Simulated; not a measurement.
**Single-point calculation, with input and output: BH$_{2}$**

BH$_{2}$, multiplicity 2, computed with wB97M-V/def2-TZVPP, UKS.

The geometry was optimised with r2SCAN/def2-SVP.

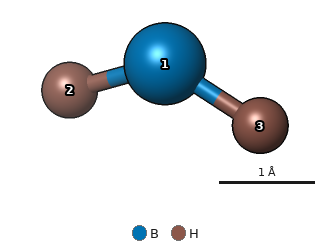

*The structure (ball-and-stick view, seen at a tilt; atoms are numbered from 1 in the order of the input).*

Bond lengths as drawn: B–H 1.20 Å.

## Input
```yaml
crystal:
  periodic: [false, false, false]
  atoms:
    - {symbol: B, position_ang: [-0.050982, -1.256087, 0.216274]}
    - {symbol: H, position_ang: [-1.186654, -1.650208, 0.282653]}
    - {symbol: H, position_ang: [0.974837, -1.875805, 0.330873]}
basis:
  gaussian: {orbitals: def2-TZVPP}
magnetization: {spin_polarized: true, initial_magnetization: 1}
hamiltonian: {xc: {name: wB97M-V}}
```

Machine: 1 thread of Arm Neoverse V2, 112 GiB of memory available, shared host.

Launch command:
```bash
dft run input.yaml --threads 1 --pin off --max-ram 3480MiB --events-out events.jsonl --progress --plain --runs-dir runs
```

## What the program printed
```
Functional definition: wB97M-V
  name "wB97M-V"
  parameter omega = 0.3/bohr
  parameter cx = 0.15
  parameter cx01 = 1.007
  parameter cx10 = 0.259
  parameter css00 = 0.443
  parameter css04 = -1.437
  parameter css10 = -4.535
  parameter css20 = -3.390
  parameter css43 = 4.278
  parameter cos00 = 1.000
  parameter cos10 = 1.358
  parameter cos20 = 2.924
  parameter cos21 = -8.812
  parameter cos60 = -1.390
  parameter cos61 = 9.142
  parameter b = 6.0
  parameter c = 0.01
  gx(w, u) = 1 - cx + cx01*u + cx10*w
  gss(w, u) = css00 + css04*u^4 + css10*w + css20*w^2 + css43*w^4*u^3
  gos(w, u) = cos00 + cos10*w + (cos20 + cos21*u)*w^2 + (cos60 + cos61*u)*w^6
  exchange = spin_sum(e_x_unif_sr(omega)*gx(b97_w, b97_u_x)) + cx*exact_x_sr(omega) + exact_x_lr(omega)
  correlation = spin_sum(e_c_pw_mod_same_spin*gss(b97_w, b97_u_same))
      + integral(e_c_pw_mod_opposite_spin*gos(b97_w_opposite, b97_u_opposite)) + vv10(b, c)
287 factors; their error is unknown
88 factors; integrals over basis functions are off by at most 2.4e-5 eV
mean field evaluation 1: about -704.7991 eV, gradient 5.4e0 eV
mean field evaluation 2: about -705.0347 eV, gradient 1.4e0 eV
mean field evaluation 4: about -705.0655 eV, gradient 1.5e-1 eV
mean field evaluation 8: about -705.0641 eV, gradient 2.1e-2 eV
mean field evaluation 16: about -705.0641 eV, gradient 9.2e-5 eV
mean field -705.06407957 eV, -25.9106270146 hartree, gradient 1.2e-5 eV, S^2 0.750852; 1 other end points of the search recorded, 0 dependent functions left out
reference -705.06411703 eV, -25.9106283911 hartree; 4, 3 occupied and 55, 56 virtual orbitals, 287 factors
Total energy: -705.06411703 eV, -25.9106283911 hartree
```

## Results in brief

- outcome: converged
- total energy: −25.910628 hartree
- basis functions: 59
- ⟨S²⟩: 0.751
- SCF solution under orbital rotations: stable
- wall time: 2 s
- peak memory: 0.12 GiB
